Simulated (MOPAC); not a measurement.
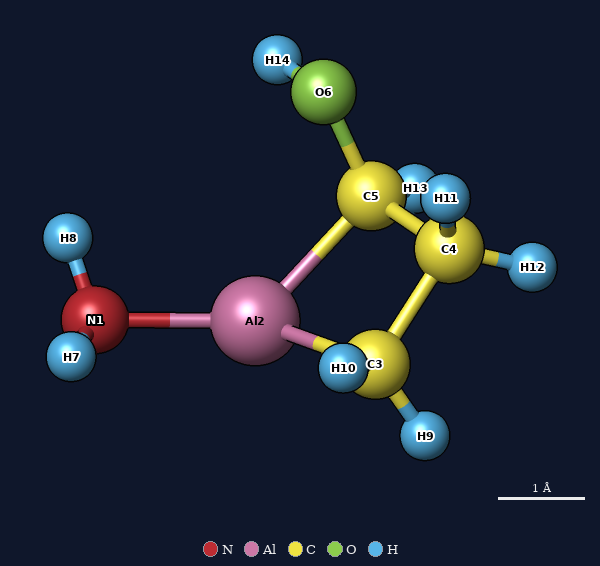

The structure as given in the input (ball-and-stick view, seen at a tilt; atoms are numbered from 1 in the order of the input). Sticks mark near contacts.

# Energy and gradient calculation, with input and output: C3H8AlNO

C3H8AlNO, SMILES [NH2][Al]1[CH2]C[CH]1O, computed with PM3, closed shell (MOPAC 23.2.5).

The geometry: force field.

## The input (job.mop)
```
DISP BONDS GRADIENTS 1SCF PM3 AUX(PRECISION=6) T=10M THREADS=1
C3H8AlNO gradient

N     -2.483600 +1     0.721100 +1     0.909200 +1
Al    -0.879300 +1     0.787700 +1    -0.053300 +1
C     -0.131700 +1    -0.344600 +1    -1.499300 +1
C      1.316800 +1    -0.487200 +1    -0.781100 +1
C      1.004900 +1     0.361800 +1     0.438400 +1
O      1.068100 +1    -0.373700 +1     1.629900 +1
H     -3.070800 +1    -0.011700 +1     0.498000 +1
H     -2.269800 +1     0.518800 +1     1.876000 +1
H      0.001600 +1     0.216300 +1    -2.406000 +1
H     -0.628100 +1    -1.313500 +1    -1.573800 +1
H      1.427100 +1    -1.560600 +1    -0.491900 +1
H      2.091200 +1    -0.085300 +1    -1.381100 +1
H      1.630900 +1     1.278900 +1     0.469300 +1
H      0.909500 +1     0.262900 +1     2.394500 +1
```

Launch command:
```bash
mopac job.mop
```

## What the program printed
```
MOPAC v23.2.5
PM3 CALCULATION RESULTS

 *  PM3        - The PM3 Hamiltonian to be used
 *  1SCF       - DO 1 SCF AND THEN STOP
 *  THREADS=1  - MULTI-THREADING NOT USED
 *  AUX        - OUTPUT AUXILIARY INFORMATION
 *  GRADIENTS  - ALL GRADIENTS TO BE PRINTED
 *  DISP       - PRINT DISPERSION AND HYDROGEN BOND ENERGIES
 *  BONDS      - FINAL BOND-ORDER MATRIX TO BE PRINTED
DISP BONDS GRADIENTS 1SCF PM3 AUX(PRECISION=6) T=10M THREADS=1
 C3H8AlNO gradient

   ATOM   CHEMICAL          X               Y               Z
  NUMBER   SYMBOL      (ANGSTROMS)     (ANGSTROMS)     (ANGSTROMS)

     1       N         -2.48360000  *   0.72110000  *   0.90920000  *
     2      Al         -0.87930000  *   0.78770000  *  -0.05330000  *
     3       C         -0.13170000  *  -0.34460000  *  -1.49930000  *
     4       C          1.31680000  *  -0.48720000  *  -0.78110000  *
     5       C          1.00490000  *   0.36180000  *   0.43840000  *
     6       O          1.06810000  *  -0.37370000  *   1.62990000  *
     7       H         -3.07080000  *  -0.01170000  *   0.49800000  *
     8       H         -2.26980000  *   0.51880000  *   1.87600000  *
     9       H          0.00160000  *   0.21630000  *  -2.40600000  *
    10       H         -0.62810000  *  -1.31350000  *  -1.57380000  *
    11       H          1.42710000  *  -1.56060000  *  -0.49190000  *
    12       H          2.09120000  *  -0.08530000  *  -1.38110000  *
    13       H          1.63090000  *   1.27890000  *   0.46930000  *
    14       H          0.90950000  *   0.26290000  *   2.39450000  *

          CARTESIAN COORDINATES

    NO.       ATOM           X           Y           Z

     1         N         -2.4836      0.7211      0.9092
     2        Al         -0.8793      0.7877     -0.0533
     3         C         -0.1317     -0.3446     -1.4993
     4         C          1.3168     -0.4872     -0.7811
     5         C          1.0049      0.3618      0.4384
     6         O          1.0681     -0.3737      1.6299
     7         H         -3.0708     -0.0117      0.4980
     8         H         -2.2698      0.5188      1.8760
     9         H          0.0016      0.2163     -2.4060
    10         H         -0.6281     -1.3135     -1.5738
    11         H          1.4271     -1.5606     -0.4919
    12         H          2.0912     -0.0853     -1.3811
    13         H          1.6309      1.2789      0.4693
    14         H          0.9095      0.2629      2.3945

           Empirical Formula: C3 H8 N O Al  =    14 atoms

      MOLECULAR POINT GROUP   :   C1

      RHF CALCULATION, NO. OF DOUBLY OCCUPIED LEVELS = 17

 -------------------------------------------------------------------------------
 DISP BONDS GRADIENTS 1SCF PM3 AUX(PRECISION=6) T=10M THREADS=1
 C3H8AlNO gradient

     1SCF WAS SPECIFIED, SO BFGS WAS NOT USED
     SCF FIELD WAS ACHIEVED

                              PM3 CALCULATION

          FINAL HEAT OF FORMATION =        -13.70489 KCAL/MOL =     -57.34127 KJ/MOL

          TOTAL ENERGY            =     -22689.90882 KCAL/MOL = ELECTRONIC ENERGY + CORE-CORE REPULSION
          ENERGY OF ATOMS         =      22676.20393 KCAL/MOL
                              SUM =        -13.70489 KCAL/MOL
          DISPERSION ENERGY       =          0.00000 KCAL/MOL
                              SUM =        -13.70489 KCAL/MOL = FINAL HEAT OF FORMATION

          TOTAL ENERGY            =       -983.92757 EV
          ELECTRONIC ENERGY       =      -3644.44060 EV
          CORE-CORE REPULSION     =       2660.51303 EV
          COSMO AREA              =        141.12 SQUARE ANGSTROMS
          COSMO VOLUME            =        135.88 CUBIC ANGSTROMS

          GRADIENT NORM           =        189.34039          =       50.60335 PER ATOM
          IONIZATION POTENTIAL    =          8.721710 EV
          HOMO LUMO ENERGIES (EV) =         -8.722 -2.155
          NO. OF FILLED LEVELS    =         17
          MOLECULAR WEIGHT        =        101.0838         POINT GROUP:  C1

          MOLECULAR DIMENSIONS (Angstroms)

            Atom       Atom       Distance
            H    12    H     7     5.49388
            H    14    H     9     4.82161
            H    13    H    11     2.83006

          SCF CALCULATIONS        =          1

          WALL-CLOCK TIME         =      0.020 SECONDS
          COMPUTATION TIME        =      0.017 SECONDS

          LARGEST ATOMIC GRADIENTS

          Atom     Label                     Cartesian Gradients           Cartesian Coordinates       |Gradient|
                                           X          Y          Z        X          Y          Z

             4       C                 113.189      8.907    -17.062    1.31680   -0.48720   -0.78110    114.814
             1       N                 -51.603     33.819     28.799   -2.48360    0.72110    0.90920     68.087
            14       H                  -8.428     35.281     52.092    0.90950    0.26290    2.39450     63.478
             6       O                  30.072    -46.836    -18.720    1.06810   -0.37370    1.62990     58.723
             3       C                 -44.411     -2.984    -32.438   -0.13170   -0.34460   -1.49930     55.076
             2      Al                 -13.618     43.370    -28.720   -0.87930    0.78770   -0.05330     53.771
             5       C                 -10.050    -28.888    -19.752    1.00490    0.36180    0.43840     36.410
            12       H                 -28.246     -2.854     16.802    2.09120   -0.08530   -1.38110     32.989
             7       H                  -1.769    -24.571    -18.574   -3.07080   -0.01170    0.49800     30.852
             8       H                  18.832     -8.029      8.796   -2.26980    0.51880    1.87600     22.282

       FINAL  POINT  AND  DERIVATIVES

   PARAMETER     ATOM    TYPE            VALUE        GRADIENT
      1          1  N    CARTESIAN X    -2.483600    -51.602501  KCAL/ANGSTROM
      2          1  N    CARTESIAN Y     0.721100     33.818622  KCAL/ANGSTROM
      3          1  N    CARTESIAN Z     0.909200     28.798959  KCAL/ANGSTROM
      4          2 Al    CARTESIAN X    -0.879300    -13.618238  KCAL/ANGSTROM
      5          2 Al    CARTESIAN Y     0.787700     43.370285  KCAL/ANGSTROM
      6          2 Al    CARTESIAN Z    -0.053300    -28.720479  KCAL/ANGSTROM
      7          3  C    CARTESIAN X    -0.131700    -44.410539  KCAL/ANGSTROM
      8          3  C    CARTESIAN Y    -0.344600     -2.984294  KCAL/ANGSTROM
      9          3  C    CARTESIAN Z    -1.499300    -32.437545  KCAL/ANGSTROM
     10          4  C    CARTESIAN X     1.316800    113.189487  KCAL/ANGSTROM
     11          4  C    CARTESIAN Y    -0.487200      8.906976  KCAL/ANGSTROM
     12          4  C    CARTESIAN Z    -0.781100    -17.061887  KCAL/ANGSTROM
     13          5  C    CARTESIAN X     1.004900    -10.049502  KCAL/ANGSTROM
     14          5  C    CARTESIAN Y     0.361800    -28.888010  KCAL/ANGSTROM
     15          5  C    CARTESIAN Z     0.438400    -19.752107  KCAL/ANGSTROM
     16          6  O    CARTESIAN X     1.068100     30.072042  KCAL/ANGSTROM
     17          6  O    CARTESIAN Y    -0.373700    -46.835594  KCAL/ANGSTROM
     18          6  O    CARTESIAN Z     1.629900    -18.720064  KCAL/ANGSTROM
     19          7  H    CARTESIAN X    -3.070800     -1.768506  KCAL/ANGSTROM
     20          7  H    CARTESIAN Y    -0.011700    -24.570532  KCAL/ANGSTROM
     21          7  H    CARTESIAN Z     0.498000    -18.573836  KCAL/ANGSTROM
     22          8  H    CARTESIAN X    -2.269800     18.832193  KCAL/ANGSTROM
     23          8  H    CARTESIAN Y     0.518800     -8.028690  KCAL/ANGSTROM
     24          8  H    CARTESIAN Z     1.876000      8.795572  KCAL/ANGSTROM
     25          9  H    CARTESIAN X     0.001600      7.055364  KCAL/ANGSTROM
     26          9  H    CARTESIAN Y     0.216300      1.918742  KCAL/ANGSTROM
     27          9  H    CARTESIAN Z    -2.406000     15.221760  KCAL/ANGSTROM
     28         10  H    CARTESIAN X    -0.628100      1.124290  KCAL/ANGSTROM
     29         10  H    CARTESIAN Y    -1.313500     -5.842891  KCAL/ANGSTROM
     30         10  H    CARTESIAN Z    -1.573800      7.462722  KCAL/ANGSTROM
     31         11  H    CARTESIAN X     1.427100    -13.722999  KCAL/ANGSTROM
     32         11  H    CARTESIAN Y    -1.560600     -8.641311  KCAL/ANGSTROM
     33         11  H    CARTESIAN Z    -0.491900      9.290530  KCAL/ANGSTROM
     34         12  H    CARTESIAN X     2.091200    -28.246364  KCAL/ANGSTROM
     35         12  H    CARTESIAN Y    -0.085300     -2.853843  KCAL/ANGSTROM
     36         12  H    CARTESIAN Z    -1.381100     16.801937  KCAL/ANGSTROM
     37         13  H    CARTESIAN X     1.630900      1.573209  KCAL/ANGSTROM
     38         13  H    CARTESIAN Y     1.278900      5.349070  KCAL/ANGSTROM
     39         13  H    CARTESIAN Z     0.469300     -3.197710  KCAL/ANGSTROM
     40         14  H    CARTESIAN X     0.909500     -8.427936  KCAL/ANGSTROM
     41         14  H    CARTESIAN Y     0.262900     35.281470  KCAL/ANGSTROM
     42         14  H    CARTESIAN Z     2.394500     52.092150  KCAL/ANGSTROM

   ATOM   CHEMICAL          X               Y               Z
  NUMBER   SYMBOL      (ANGSTROMS)     (ANGSTROMS)     (ANGSTROMS)

     1       N         -2.48360000  *   0.72110000  *   0.90920000  *
     2      Al         -0.87930000  *   0.78770000  *  -0.05330000  *
     3       C         -0.13170000  *  -0.34460000  *  -1.49930000  *
     4       C          1.31680000  *  -0.48720000  *  -0.78110000  *
     5       C          1.00490000  *   0.36180000  *   0.43840000  *
     6       O          1.06810000  *  -0.37370000  *   1.62990000  *
     7       H         -3.07080000  *  -0.01170000  *   0.49800000  *
     8       H         -2.26980000  *   0.51880000  *   1.87600000  *
     9       H          0.00160000  *   0.21630000  *  -2.40600000  *
    10       H         -0.62810000  *  -1.31350000  *  -1.57380000  *
    11       H          1.42710000  *  -1.56060000  *  -0.49190000  *
    12       H          2.09120000  *  -0.08530000  *  -1.38110000  *
    13       H          1.63090000  *   1.27890000  *   0.46930000  *
    14       H          0.90950000  *   0.26290000  *   2.39450000  *

                             CARTESIAN COORDINATES

   1    N       -2.483600000     0.721100000     0.909200000
   2   Al       -0.879300000     0.787700000    -0.053300000
   3    C       -0.131700000    -0.344600000    -1.499300000
   4    C        1.316800000    -0.487200000    -0.781100000
   5    C        1.004900000     0.361800000     0.438400000
   6    O        1.068100000    -0.373700000     1.629900000
   7    H       -3.070800000    -0.011700000     0.498000000
   8    H       -2.269800000     0.518800000     1.876000000
   9    H        0.001600000     0.216300000    -2.406000000
  10    H       -0.628100000    -1.313500000    -1.573800000
  11    H        1.427100000    -1.560600000    -0.491900000
  12    H        2.091200000    -0.085300000    -1.381100000
  13    H        1.630900000     1.278900000     0.469300000
  14    H        0.909500000     0.262900000     2.394500000

           Empirical Formula: C3 H8 N O Al  =    14 atoms

      MOLECULAR POINT GROUP   :   C1

                  EIGENVALUES
 -38.02678 -32.83353 -27.42790 -24.01199 -19.95114 -17.94559 -15.76376 -15.36200
 -15.18585 -14.17774 -12.73695 -12.58930 -12.08490 -11.86291 -10.07716  -9.62541
  -8.72171  -2.15462  -0.33685   0.54350   3.33587   3.49807   3.81913   4.03569
   4.18148   4.35287   4.62422   4.70624   5.03327   5.10311   5.30082   5.84806

              NET ATOMIC CHARGES AND DIPOLE CONTRIBUTIONS

  ATOM NO.   TYPE          CHARGE      No. of ELECS.   s-Pop       p-Pop
    1          N          -0.144048        5.1440     1.46137     3.68268
    2         Al           0.332932        2.6671     0.48990     2.17716
    3          C          -0.293565        4.2936     1.21528     3.07828
    4          C          -0.085183        4.0852     1.16974     2.91545
    5          C          -0.103086        4.1031     1.21644     2.88665
    6          O          -0.276422        6.2764     1.81625     4.46017
    7          H           0.048075        0.9519     0.95192
    8          H           0.045439        0.9546     0.95456
    9          H           0.059163        0.9408     0.94084
   10          H           0.071512        0.9285     0.92849
   11          H           0.068871        0.9311     0.93113
   12          H           0.062732        0.9373     0.93727
   13          H           0.029636        0.9704     0.97036
   14          H           0.183942        0.8161     0.81606
 DIPOLE           X         Y         Z       TOTAL
 POINT-CHG.    -1.238     1.356     0.242     1.852
 HYBRID         0.382    -0.135     0.165     0.437
 SUM           -0.857     1.221     0.407     1.546

          ATOMIC ORBITAL ELECTRON POPULATIONS

     Atom    s        px        py        pz
    1  N   1.46137   1.27651   1.35511   1.05106
    2 Al   0.48990   0.83497   0.45553   0.88666
    3  C   1.21528   1.02355   1.03467   1.02006
    4  C   1.16974   0.96529   1.00024   0.94993
    5  C   1.21644   1.05095   0.96048   0.87522
    6  O   1.81625   1.93218   1.37282   1.15518
    7  H   0.95192
    8  H   0.95456
    9  H   0.94084
   10  H   0.92849
   11  H   0.93113
   12  H   0.93727
   13  H   0.97036
   14  H   0.81606

          BONDING CONTRIBUTION OF EACH M.O.

  1.2771  1.4911  1.6198  1.6760  1.7014  1.9252  1.9530  1.8669  1.7252  1.5207
  1.7235  1.4528  1.9167  1.8434  1.4557  1.5829  1.5903 -1.0795 -2.2270 -1.9317
 -1.9078 -1.8013 -1.8453 -1.8557 -2.0056 -1.9894 -1.9659 -1.9695 -1.9577 -1.9235
 -1.9327 -1.9290

            (VALENCIES)   BOND ORDERS

     1  N     (3.274)     2 Al 1.290     7  H 0.970     8  H 0.969     3  C 0.015     5  C 0.011

     2 Al     (3.261)     1  N 1.290     3  C 0.925     5  C 0.887     6  O 0.056     8  H 0.021     7  H 0.018
                         10  H 0.016     9  H 0.014     4  C 0.014    13  H 0.013

     3  C     (3.931)     4  C 0.986     9  H 0.973    10  H 0.969     2 Al 0.925     5  C 0.045     1  N 0.015

     4  C     (3.964)     3  C 0.986     5  C 0.979    12  H 0.979    11  H 0.976    14  H 0.014     2 Al 0.014

     5  C     (3.900)     6  O 1.000     4  C 0.979    13  H 0.962     2 Al 0.887     3  C 0.045     1  N 0.011

     6  O     (2.048)     5  C 1.000    14  H 0.948     2 Al 0.056    13  H 0.014

     7  H     (0.998)     1  N 0.970     2 Al 0.018

     8  H     (0.998)     1  N 0.969     2 Al 0.021

     9  H     (0.996)     3  C 0.973     2 Al 0.014

    10  H     (0.995)     3  C 0.969     2 Al 0.016

    11  H     (0.995)     4  C 0.976

    12  H     (0.996)     4  C 0.979

    13  H     (0.999)     5  C 0.962     6  O 0.014     2 Al 0.013

    14  H     (0.966)     6  O 0.948     4  C 0.014

 *                    *
 * JOB ENDED NORMALLY *
 *                    *

 TOTAL JOB TIME:             0.03 SECONDS

 == MOPAC DONE ==
```

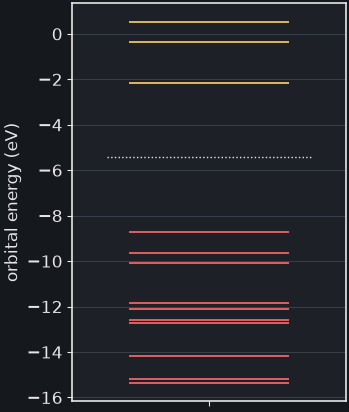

Orbital energies near the frontier; the dotted line parts filled from empty levels, and levels within 0.02 eV of each other stand side by side. Highest filled −8.72 eV, lowest empty −2.15 eV, 6.57 eV apart.

## Results in brief

- outcome: converged
- total energy: −36.158671 hartree
- dispersion energy: 0.000000 hartree
- heat of formation: −13.70 kcal/mol
- basis functions: 32
- largest force: 4.979 eV/Å
- HOMO: −8.72 eV
- LUMO: −2.15 eV
- dipole moment: 1.55 D
- hardware: 1 thread of Arm Neoverse N1, 60 GiB of memory available, shared host
- peak memory: 0.12 GiB

MOPAC's energies along a path are heats of formation.
